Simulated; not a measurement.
# C2H4OSi: molecular dynamics

The plan is to follow the molecule's vibrations and see whether its bonds hold. The start is relaxed first. Runs: 150 steps of 0.5 fs at constant energy, with velocities drawn for 300 K; 150 steps of 0.25 fs under a Langevin thermostat at 500 K. SMILES of the start: O[SiH]1C=C1.

Method: RKS PBE/def2-SVP.

## (1) The starting structure

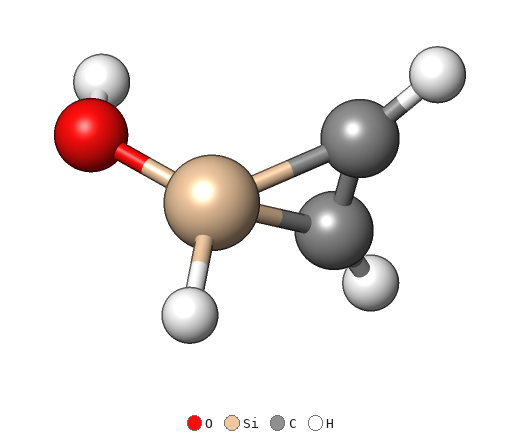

Start, viewed from a chosen angle; oxygen red, silicon light orange, carbon grey, hydrogen white.

As a file:

```xyz
8

O    -0.4295    1.5031   -1.0156
Si    0.4068    0.7110    0.0736
C     0.5535   -1.0140   -0.1371
C    -0.3416   -0.7207    0.6652
H    -1.1032    1.0112   -1.5610
H     1.0132    1.4941    1.1854
H     1.1225   -1.8602   -0.5232
H    -1.1295   -1.1817    1.2570
```

## (2) Preparing the start

The input, input.yaml:

```yaml
crystal:
  periodic: [false, false, false]
  atoms:
    - { symbol: O, position_ang: [-0.4295, 1.5031, -1.0156] }
    - { symbol: Si, position_ang: [0.4068, 0.711, 0.0736] }
    - { symbol: C, position_ang: [0.5535, -1.014, -0.1371] }
    - { symbol: C, position_ang: [-0.3416, -0.7207, 0.6652] }
    - { symbol: H, position_ang: [-1.1032, 1.0112, -1.561] }
    - { symbol: H, position_ang: [1.0132, 1.4941, 1.1854] }
    - { symbol: H, position_ang: [1.1225, -1.8602, -0.5232] }
    - { symbol: H, position_ang: [-1.1295, -1.1817, 1.257] }
basis:
  gaussian: { orbitals: def2-SVP }
hamiltonian:
  xc: pbe
relax:
  f_tol: 0.02
  max_steps: 40
output:
  orbitals: {}
```

Command:

```
$ dft run input.yaml --threads 1 --pin off --max-ram 2048MiB --backend cpu --events-out ev --progress --plain --runs-dir out
```

Standard output, cut to the lines that bear on the results:

```text
Warning: RAYON_NUM_THREADS=1 ignored (pool sized by the plan → 1); use --threads N
[...]
Functional definition: PBE
[...]
887 factors; their error is unknown
[...]
mean field -12046.86322144 eV, -442.7140577307 hartree, gradient 2.3e-5 eV, S^2 0.000000; 0 other end points of the search recorded, 0 dependent functions left out
[...]
reference -12046.86325032 eV, -442.7140587920 hartree; 19, 19 occupied and 61, 61 virtual orbitals, 887 factors
relax step   1: F+E_penalty+E_count = -12046.86322144 eV  Δ(F+E_penalty+E_count) = +0.000e0 eV  max|allowed force component| = 7.093e0 eV/Å  Δτ_max = 0.0000 Å  (27 SCF iters, accepted)
[...]
relax step   6: F+E_penalty+E_count = -12048.11566273 eV  Δ(F+E_penalty+E_count) = -1.123e-3 eV  max|allowed force component| = 3.869e-2 eV/Å  Δτ_max = 0.0242 Å  (31 SCF iters, accepted)
[...]
relax step   7: F+E_penalty+E_count = -12048.11574504 eV  Δ(F+E_penalty+E_count) = -8.231e-5 eV  max|allowed force component| = 3.763e-3 eV/Å  Δτ_max = 0.0070 Å  (32 SCF iters, accepted)
887 factors; their error is unknown
[...]
mean field -12048.11574504 eV, -442.7600871242 hartree, gradient 1.6e-5 eV, S^2 0.000000; 1 other end points of the search recorded, 0 dependent functions left out
[...]
reference -12048.11577500 eV, -442.7600882251 hartree; 19, 19 occupied and 61, 61 virtual orbitals, 887 factors
Total energy: -12048.11577500 eV, -442.7600882251 hartree
Atom 0 at    -0.431463     1.707019    -1.029266 Å, force     0.000278     0.001776     0.001885 eV/Å
Atom 1 at     0.265934     0.712233     0.128146 Å, force     0.000029    -0.003764     0.000035 eV/Å
Atom 2 at     0.620940    -1.063268    -0.068631 Å, force    -0.001485     0.000702     0.001127 eV/Å
Atom 3 at    -0.439216    -0.844216     0.758525 Å, force     0.001185     0.000474    -0.001488 eV/Å
Atom 4 at    -1.020303     1.256989    -1.660486 Å, force    -0.000586    -0.000583    -0.001867 eV/Å
Atom 5 at     1.092141     1.649660     0.938342 Å, force    -0.000057     0.000084    -0.000247 eV/Å
Atom 6 at     1.128962    -1.970661    -0.440327 Å, force    -0.000261     0.000768     0.000611 eV/Å
Atom 7 at    -1.124796    -1.504958     1.317997 Å, force     0.000898     0.000542    -0.000055 eV/Å
Dipole moment:    -0.151064    -0.259655    -0.123450 e Å
```

Wall time 19 s (1 thread of Arm Neoverse V1, shared host); peak memory 0.14 GiB.

The steps of the relaxation:

| step | energy from step 1 (eV) | largest force component (eV/Å) |
| --- | --- | --- |
| 1 | 0.0000 | 7.0927 |
| 2 | -0.9816 | 1.9684 |
| 3 | -1.2106 | 0.4040 |
| 4 | -1.2386 | 0.3623 |
| 5 | -1.2513 | 0.0671 |
| 6 | -1.2524 | 0.0387 |
| 7 | -1.2525 | 0.0038 |

Step 1 is the start.

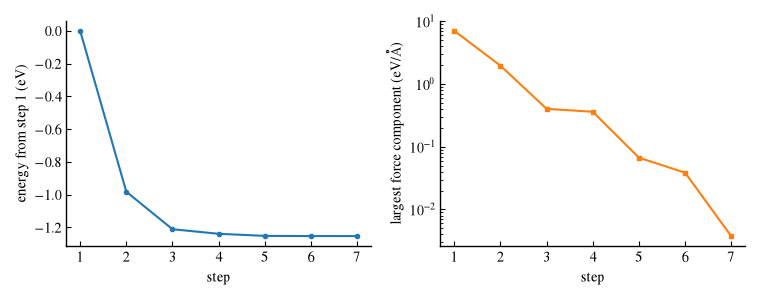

Energy and largest force along the relaxation.

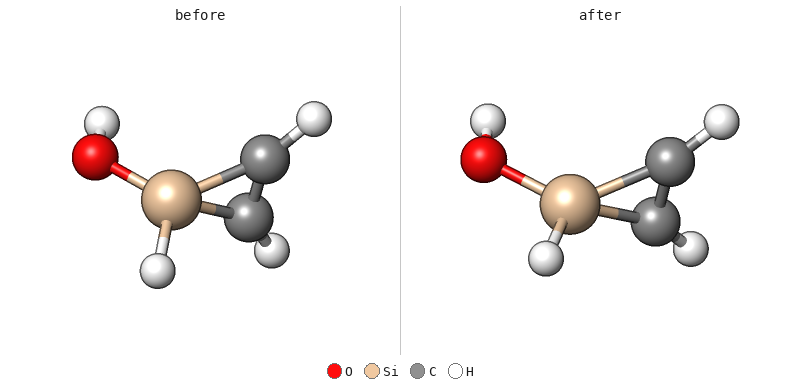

Before and after, at one scale.

After: Bond lengths: O1–Si2 1.678 Å, Si2–C3 1.821 Å, Si2–C4 1.821 Å, C3–C4 1.362 Å, O1–H5 0.973 Å, Si2–H6 1.489 Å, C3–H7 1.104 Å, C4–H8 1.104 Å. Angles: O1–Si2–C3 125.8°, O1–Si2–C4 125.8°, O1–Si2–H6 103.5°, C3–Si2–C4 43.9°, C3–Si2–H6 124.4°, C4–Si2–H6 124.4°, Si2–O1–H5 115.1°, Si2–C3–C4 68.0°, Si2–C3–H7 158.0°, C4–C3–H7 134.0°, Si2–C4–C3 68.0°, Si2–C4–H8 158.0°, C3–C4–H8 134.0°.

## (3) Run 1

150 steps of 0.5 fs at constant energy, with velocities drawn for 300 K, from the relaxed start. H is given a mass of 2.014 u.

The input, input.yaml:

```yaml
crystal:
  periodic: [false, false, false]
  atoms:
    - { symbol: O, position_ang: [-0.431463, 1.707019, -1.029266] }
    - { symbol: Si, position_ang: [0.265934, 0.712233, 0.128146] }
    - { symbol: C, position_ang: [0.62094, -1.063268, -0.068631] }
    - { symbol: C, position_ang: [-0.439216, -0.844216, 0.758525] }
    - { symbol: H, position_ang: [-1.020303, 1.256989, -1.660486] }
    - { symbol: H, position_ang: [1.092141, 1.64966, 0.938342] }
    - { symbol: H, position_ang: [1.128962, -1.970661, -0.440327] }
    - { symbol: H, position_ang: [-1.124796, -1.504958, 1.317997] }
basis:
  gaussian: { orbitals: def2-SVP }
hamiltonian:
  xc: pbe
md:
  timestep: 0.5
  n_steps: 150
  ensemble: nve
  temperature: 300.0
  initial_velocities: maxwell_boltzmann
  seed: 455322
  masses: [{ species: H, mass: 2.014 }]
```

Command:

```
$ dft run input.yaml --threads 1 --pin off --max-ram 2048MiB --backend cpu --events-out ev --progress --plain --runs-dir out
```

Standard output, cut to the lines that bear on the results:

```text
Warning: RAYON_NUM_THREADS=1 ignored (pool sized by the plan → 1); use --threads N
[...]
[... 1 set-up line as earlier in the session ...]
[...]
887 factors; their error is unknown
[...]
mean field -12048.11574749 eV, -442.7600872141 hartree, gradient 1.3e-5 eV, S^2 0.000000; 0 other end points of the search recorded, 0 dependent functions left out
[...]
reference -12048.11577750 eV, -442.7600883169 hartree; 19, 19 occupied and 61, 61 virtual orbitals, 887 factors
md step     0: t =     0.00 fs  T =   300.0 K  F+E_penalty+E_count = -12048.11574749 eV  E_kin = 0.232668 eV  conserved = -12047.88307949 eV  (28 SCF iters)
[...]
md step    18: t =     9.00 fs  T =   177.5 K  F+E_penalty+E_count = -12048.02036773 eV  E_kin = 0.137660 eV  conserved = -12047.88270788 eV  (31 SCF iters)
[...]
md step    36: t =    18.00 fs  T =    89.8 K  F+E_penalty+E_count = -12047.95184107 eV  E_kin = 0.069672 eV  conserved = -12047.88216878 eV  (30 SCF iters)
[...]
md step    54: t =    27.00 fs  T =    80.7 K  F+E_penalty+E_count = -12047.94480447 eV  E_kin = 0.062568 eV  conserved = -12047.88223613 eV  (31 SCF iters)
[...]
md step    72: t =    36.00 fs  T =   136.6 K  F+E_penalty+E_count = -12047.98869298 eV  E_kin = 0.105940 eV  conserved = -12047.88275296 eV  (31 SCF iters)
md step    73: t =    36.50 fs  T =   148.1 K  F+E_penalty+E_count = -12047.99769921 eV  E_kin = 0.114850 eV  conserved = -12047.88284872 eV  (31 SCF iters)
md step    74: t =    37.00 fs  T =   153.3 K  F+E_penalty+E_count = -12048.00178732 eV  E_kin = 0.118885 eV  conserved = -12047.88290186 eV  (28 SCF iters)
```

## (4) The log goes on: dynamics from the start

The log, continued, cut to the lines that bear on the results:

```text
md step    75: t =    37.50 fs  T =   151.2 K  F+E_penalty+E_count = -12048.00015875 eV  E_kin = 0.117257 eV  conserved = -12047.88290142 eV  (31 SCF iters)
[...]
md step    94: t =    47.00 fs  T =    93.7 K  F+E_penalty+E_count = -12047.95486515 eV  E_kin = 0.072648 eV  conserved = -12047.88221667 eV  (31 SCF iters)
[...]
md step   113: t =    56.50 fs  T =   162.4 K  F+E_penalty+E_count = -12048.00825241 eV  E_kin = 0.125972 eV  conserved = -12047.88228078 eV  (32 SCF iters)
[...]
md step   132: t =    66.00 fs  T =   216.7 K  F+E_penalty+E_count = -12048.05098085 eV  E_kin = 0.168090 eV  conserved = -12047.88289071 eV  (32 SCF iters)
[...]
md step   149: t =    74.50 fs  T =   227.0 K  F+E_penalty+E_count = -12048.05897076 eV  E_kin = 0.176089 eV  conserved = -12047.88288156 eV  (29 SCF iters)
[...]
md step   150: t =    75.00 fs  T =   205.0 K  F+E_penalty+E_count = -12048.04169525 eV  E_kin = 0.158969 eV  conserved = -12047.88272579 eV  (29 SCF iters)
Total energy: -12048.04172529 eV, -442.7573669484 hartree
Atom 0 at    -0.381637     1.719646    -1.057219 Å, force    -0.283625     0.094669    -0.004273 eV/Å
Atom 1 at     0.235427     0.712942     0.125324 Å, force    -0.175509    -0.610350     0.065539 eV/Å
Atom 2 at     0.599105    -1.052119    -0.079509 Å, force    -0.090734     0.417847     0.039883 eV/Å
Atom 3 at    -0.412931    -0.880796     0.809681 Å, force    -0.526763    -0.228968     0.404508 eV/Å
Atom 4 at    -1.043867     1.343915    -1.660918 Å, force    -0.017905    -0.065590    -0.067448 eV/Å
Atom 5 at     1.038767     1.645448     0.916976 Å, force     0.308533     0.263921     0.307915 eV/Å
Atom 6 at     1.118160    -1.903916    -0.504552 Å, force     0.319401    -0.606549    -0.167548 eV/Å
Atom 7 at    -1.033984    -1.612950     1.425212 Å, force     0.466602     0.735020    -0.578576 eV/Å
Dipole moment:    -0.176964    -0.231263    -0.138504 e Å
```

Run time: 5.3 min. Hardware: 1 thread of Arm Neoverse V1, shared host; peak memory 0.25 GiB.

## (5) Frames and traces

One step in 8; energies are changes from step 0:

| time (fs) | T (K) | potential energy change (meV/atom) | total energy change (meV/atom) |
| --- | --- | --- | --- |
| 0.0 | 300 | 0.0 | 0.00 |
| 4.0 | 161 | 13.6 | 0.12 |
| 8.0 | 210 | 8.7 | 0.02 |
| 12.0 | 107 | 18.8 | 0.11 |
| 16.0 | 154 | 14.2 | 0.04 |
| 20.0 | 120 | 17.5 | 0.08 |
| 24.0 | 126 | 16.9 | 0.05 |
| 28.0 | 126 | 16.9 | 0.05 |
| 32.0 | 95 | 20.0 | 0.09 |
| 36.0 | 137 | 15.9 | 0.04 |
| 40.0 | 76 | 21.9 | 0.11 |
| 44.0 | 162 | 13.4 | 0.02 |
| 48.0 | 88 | 20.7 | 0.12 |
| 52.0 | 239 | 6.0 | 0.01 |
| 56.0 | 150 | 14.7 | 0.12 |
| 60.0 | 218 | 8.0 | 0.03 |
| 64.0 | 152 | 14.4 | 0.09 |
| 68.0 | 191 | 10.6 | 0.05 |
| 72.0 | 212 | 8.6 | 0.05 |
| 75.0 | 205 | 9.3 | 0.04 |

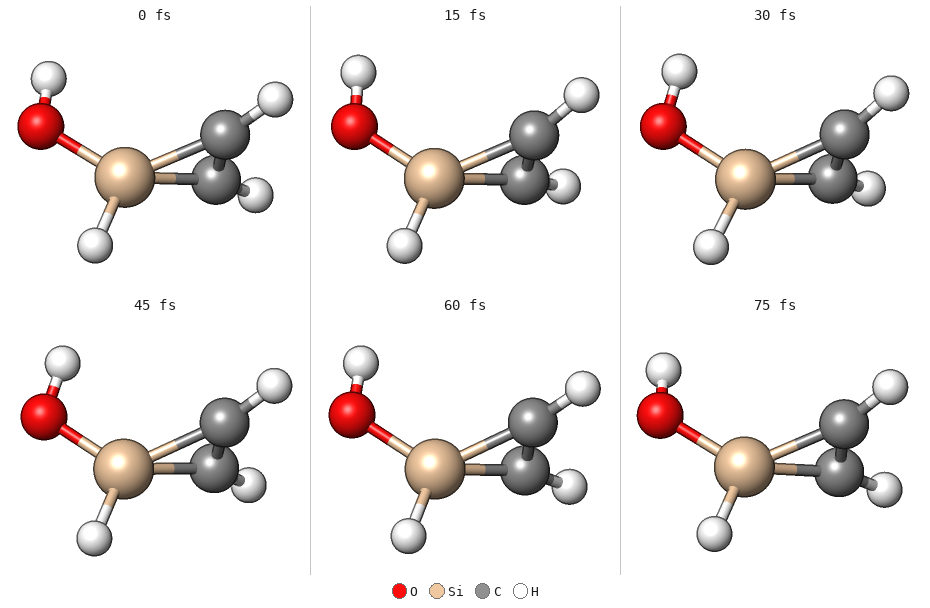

Six frames of the run, seen from a chosen angle. Sticks join atoms within a bonding distance in each frame.

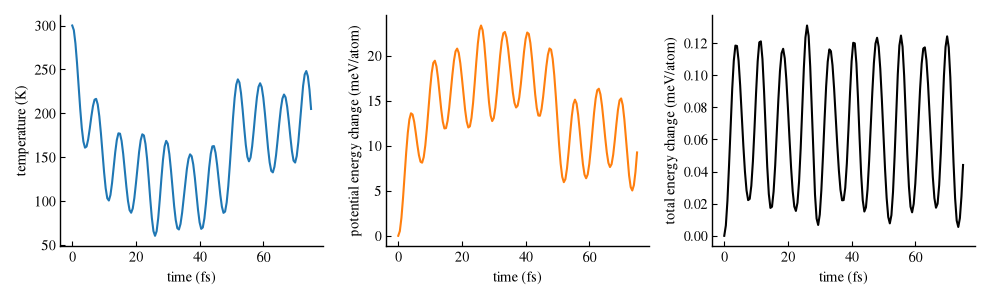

Time series of the run, each on its own scale.

## (6) Frames from the trajectory

Positions (Å) and forces (eV/Å):

```xyz
8
time_fs=9.5 T=155 dE=0.1129
O    -0.463    1.652   -1.003   -0.180    0.979   -0.617
Si    0.297    0.733    0.125   -0.115   -0.985    0.926
C     0.608   -1.045   -0.059    0.654   -1.101   -0.603
C    -0.457   -0.841    0.760    0.905    1.130   -0.684
H    -0.955    1.270   -1.746    0.022   -0.184    0.098
H     1.113    1.671    0.965   -0.150   -0.084   -0.192
H     1.090   -1.979   -0.508   -0.425    0.884    0.461
H    -1.170   -1.506    1.208   -0.711   -0.640    0.610
8
time_fs=19.0 T=92 dE=0.1625
O    -0.500    1.642   -1.002    0.307    0.363   -0.080
Si    0.322    0.726    0.142   -0.835   -0.148   -0.356
C     0.611   -1.050   -0.066   -0.522    1.040    0.518
C    -0.456   -0.807    0.746   -0.921   -1.249    0.477
H    -0.879    1.212   -1.790    0.087   -0.098    0.255
H     1.101    1.686    0.943    0.156    0.184    0.131
H     1.030   -1.916   -0.522    0.606   -1.183   -0.531
H    -1.256   -1.533    1.178    1.121    1.090   -0.414
8
time_fs=28.0 T=126 dE=0.1354
O    -0.519    1.653   -1.005    0.644   -0.281    0.268
Si    0.324    0.717    0.153   -0.495    1.276   -0.346
C     0.610   -1.049   -0.071    0.327   -0.779   -0.503
C    -0.461   -0.801    0.732    0.881    0.346   -0.331
H    -0.793    1.107   -1.766   -0.070    0.097    0.090
H     1.123    1.736    0.947   -0.225   -0.427   -0.206
H     1.040   -1.969   -0.560   -0.212    0.518    0.399
H    -1.216   -1.423    1.163   -0.850   -0.750    0.630
8
time_fs=37.5 T=151 dE=0.1156
O    -0.508    1.654   -0.997    0.347   -0.045   -0.132
Si    0.310    0.736    0.152   -0.473   -0.620   -0.308
C     0.615   -1.064   -0.091   -0.106   -0.184   -0.070
C    -0.453   -0.810    0.723    0.256    0.021    0.051
H    -0.736    1.035   -1.713   -0.270    0.182   -0.227
H     1.107    1.685    0.919    0.361    0.308    0.385
H     1.054   -2.000   -0.538   -0.199    0.544    0.286
H    -1.237   -1.392    1.235    0.084   -0.205    0.016
8
time_fs=47.0 T=94 dE=0.1609
O    -0.480    1.651   -1.000   -0.123    0.470   -0.645
Si    0.287    0.743    0.147    0.745   -0.681    0.774
C     0.605   -1.068   -0.107   -0.333    1.373    0.412
C    -0.434   -0.821    0.722   -1.366   -0.516    1.244
H    -0.776    1.059   -1.715   -0.173    0.185   -0.111
H     1.165    1.678    0.976   -0.404   -0.360   -0.361
H     1.058   -1.963   -0.477    0.579   -1.035   -0.516
H    -1.214   -1.432    1.318    1.076    0.565   -0.797
8
time_fs=56.0 T=150 dE=0.1175
O    -0.457    1.667   -1.030    0.133    0.162    0.063
Si    0.278    0.729    0.157   -0.601   -0.519   -0.809
C     0.593   -1.040   -0.112    0.451   -1.106    0.068
C    -0.444   -0.829    0.755    1.393    0.939   -1.072
H    -0.876    1.157   -1.749    0.061    0.058    0.193
H     1.128    1.599    0.953    0.303    0.531    0.308
H     1.115   -1.994   -0.475   -0.580    1.030    0.278
H    -1.070   -1.472    1.309   -1.159   -1.094    0.971
8
time_fs=65.5 T=205 dE=0.0740
O    -0.424    1.695   -1.056    0.209   -0.115    0.532
Si    0.260    0.707    0.149   -0.037    1.321   -0.477
C     0.591   -1.034   -0.100    0.042   -0.139    0.200
C    -0.430   -0.840    0.780   -0.356   -0.971    0.475
H    -0.978    1.269   -1.737    0.113   -0.083    0.198
H     1.131    1.642    0.977   -0.392   -0.264   -0.361
H     1.109   -1.915   -0.476    0.189   -0.421   -0.190
H    -1.031   -1.590    1.375    0.232    0.670   -0.377
8
time_fs=75.0 T=205 dE=0.0741
O    -0.382    1.720   -1.057   -0.284    0.095   -0.004
Si    0.235    0.713    0.125   -0.175   -0.610    0.066
C     0.599   -1.052   -0.080   -0.091    0.418    0.040
C    -0.413   -0.881    0.810   -0.527   -0.229    0.405
H    -1.044    1.344   -1.661   -0.018   -0.066   -0.067
H     1.039    1.645    0.917    0.308    0.264    0.308
H     1.118   -1.904   -0.505    0.319   -0.607   -0.168
H    -1.034   -1.613    1.425    0.467    0.735   -0.579
```

On run 1: The temperature starts at 300 K and averages 167 K in the second half, where it ranges from 68 to 248 K. About half is expected from a start at a minimum: kinetic energy passes into potential energy until both shares match. The total energy strays from its start by at most 0.13 meV/atom, 0.9 % of the mean kinetic energy, so a step of 0.5 fs is short enough over this time. The bonding pattern survives the run.

## (7) Run 2

150 steps of 0.25 fs under a Langevin thermostat at 500 K, starting from the last frame of an earlier run, with new velocities.

The input, input.yaml:

```yaml
crystal:
  periodic: [false, false, false]
  atoms:
    - { symbol: O, position_ang: [-0.381637, 1.719646, -1.057219] }
    - { symbol: Si, position_ang: [0.235427, 0.712942, 0.125324] }
    - { symbol: C, position_ang: [0.599105, -1.052119, -0.079509] }
    - { symbol: C, position_ang: [-0.412931, -0.880796, 0.809681] }
    - { symbol: H, position_ang: [-1.043867, 1.343915, -1.660918] }
    - { symbol: H, position_ang: [1.038767, 1.645448, 0.916976] }
    - { symbol: H, position_ang: [1.11816, -1.903916, -0.504552] }
    - { symbol: H, position_ang: [-1.033984, -1.61295, 1.425212] }
basis:
  gaussian: { orbitals: def2-SVP }
hamiltonian:
  xc: pbe
md:
  timestep: 0.25
  n_steps: 150
  ensemble: nvt_langevin
  temperature: 500.0
  initial_velocities: maxwell_boltzmann
  seed: 442340
  friction: 0.05
```

Command:

```
$ dft run input.yaml --threads 1 --pin off --max-ram 2048MiB --backend cpu --events-out ev --progress --plain --runs-dir out
```

Standard output, cut to the lines that bear on the results:

```text
Warning: RAYON_NUM_THREADS=1 ignored (pool sized by the plan → 1); use --threads N
[...]
[... 1 set-up line as earlier in the session ...]
[...]
887 factors; their error is unknown
[...]
mean field -12048.04169280 eV, -442.7573657544 hartree, gradient 6.9e-5 eV, S^2 0.000000; 0 other end points of the search recorded, 0 dependent functions left out
[...]
reference -12048.04172327 eV, -442.7573668741 hartree; 19, 19 occupied and 61, 61 virtual orbitals, 887 factors
md step     0: t =     0.00 fs  T =   437.5 K  F+E_penalty+E_count = -12048.04169280 eV  E_kin = 0.452410 eV  (27 SCF iters)
[...]
md step    18: t =     4.50 fs  T =   267.5 K  F+E_penalty+E_count = -12047.97050239 eV  E_kin = 0.276656 eV  (32 SCF iters)
[...]
md step    36: t =     9.00 fs  T =   445.8 K  F+E_penalty+E_count = -12047.98250621 eV  E_kin = 0.460948 eV  (31 SCF iters)
[...]
md step    54: t =    13.50 fs  T =   410.7 K  F+E_penalty+E_count = -12047.90448317 eV  E_kin = 0.424733 eV  (32 SCF iters)
[...]
md step    72: t =    18.00 fs  T =   627.7 K  F+E_penalty+E_count = -12047.80425712 eV  E_kin = 0.649125 eV  (32 SCF iters)
md step    73: t =    18.25 fs  T =   606.8 K  F+E_penalty+E_count = -12047.80444483 eV  E_kin = 0.627529 eV  (32 SCF iters)
md step    74: t =    18.50 fs  T =   610.7 K  F+E_penalty+E_count = -12047.80157578 eV  E_kin = 0.631494 eV  (32 SCF iters)
```

## (8) More of the same log: dynamics from the last frame of an earlier run

The log, continued, cut to the lines that bear on the results:

```text
md step    75: t =    18.75 fs  T =   644.9 K  F+E_penalty+E_count = -12047.79431984 eV  E_kin = 0.666897 eV  (32 SCF iters)
[...]
md step    94: t =    23.50 fs  T =   349.2 K  F+E_penalty+E_count = -12047.62602449 eV  E_kin = 0.361127 eV  (31 SCF iters)
[...]
md step   113: t =    28.25 fs  T =   230.1 K  F+E_penalty+E_count = -12047.66469705 eV  E_kin = 0.237940 eV  (31 SCF iters)
[...]
md step   132: t =    33.00 fs  T =   254.2 K  F+E_penalty+E_count = -12047.71982915 eV  E_kin = 0.262832 eV  (32 SCF iters)
[...]
md step   149: t =    37.25 fs  T =   384.7 K  F+E_penalty+E_count = -12047.78386984 eV  E_kin = 0.397838 eV  (32 SCF iters)
[...]
md step   150: t =    37.50 fs  T =   429.4 K  F+E_penalty+E_count = -12047.79930713 eV  E_kin = 0.444047 eV  (28 SCF iters)
Total energy: -12047.79933757 eV, -442.7484593639 hartree
Atom 0 at    -0.391408     1.737245    -1.014144 Å, force     0.680477     0.726181     1.392643 eV/Å
Atom 1 at     0.229000     0.688200     0.120967 Å, force     0.287695     0.708015     0.710504 eV/Å
Atom 2 at     0.842446    -1.025116     0.026705 Å, force     0.280564    -0.435543    -0.333856 eV/Å
Atom 3 at    -0.357933    -0.937433     0.676757 Å, force    -0.205811    -0.406534     1.775437 eV/Å
Atom 4 at    -0.748923     1.409995    -1.815059 Å, force    -0.800827    -0.794080    -1.730782 eV/Å
Atom 5 at     0.801252     1.678308     1.139275 Å, force    -0.151720    -0.426567    -0.451179 eV/Å
Atom 6 at     1.650873    -1.792017    -0.163786 Å, force    -0.695997     0.350563     0.247662 eV/Å
Atom 7 at    -0.920087    -1.513357     1.516753 Å, force     0.605620     0.277964    -1.610429 eV/Å
Dipole moment:    -0.056106    -0.225180    -0.170343 e Å
```

Run time: 5.2 min. Hardware: 1 thread of Arm Neoverse V1, shared host; peak memory 0.25 GiB.

(Continued in part 2 of 2.)
